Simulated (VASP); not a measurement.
# Electron bands of 1T-TiSe₂ bilayer

1T-TiSe₂ bilayer; a = 3.530 Å in the plane. The plot shows bands taken from an r²SCAN calculation by VASP (a plane-wave cutoff of 350 eV and 12 × 12 × 1 k-points). Dots are the computed points. Zero is the Fermi level.

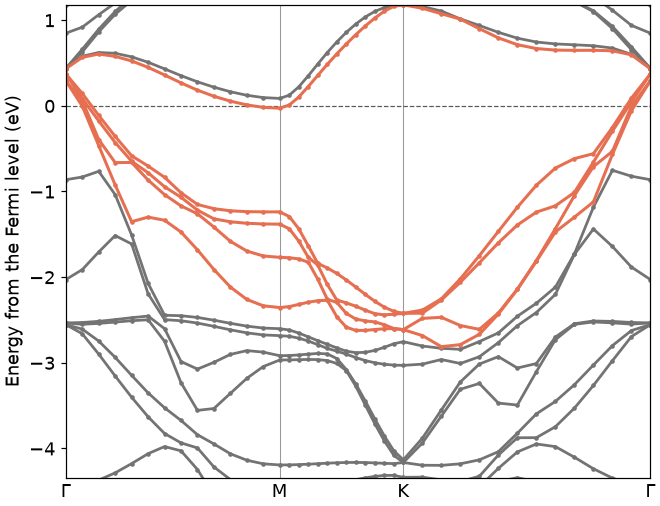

There is no gap: five bands pass through the Fermi level on the path. The lowest of them runs from −2.81 eV between K and Γ (about 15 % of the way from K) to 0.29 eV at Γ. Another, higher up, runs from −2.61 eV at K to 0.29 eV at Γ. The run leaves out spin–orbit coupling, which splits some of these bands by up to a few tenths of an eV.

Measured cost: 75 s on 4 MPI ranks of Intel Xeon 6975P-C (Granite Rapids), shared host (VASP, SCF and bands, r2SCAN+rVV10, TiSe2, 6 atoms, k-mesh 12×12×1, cutoff 350 eV).
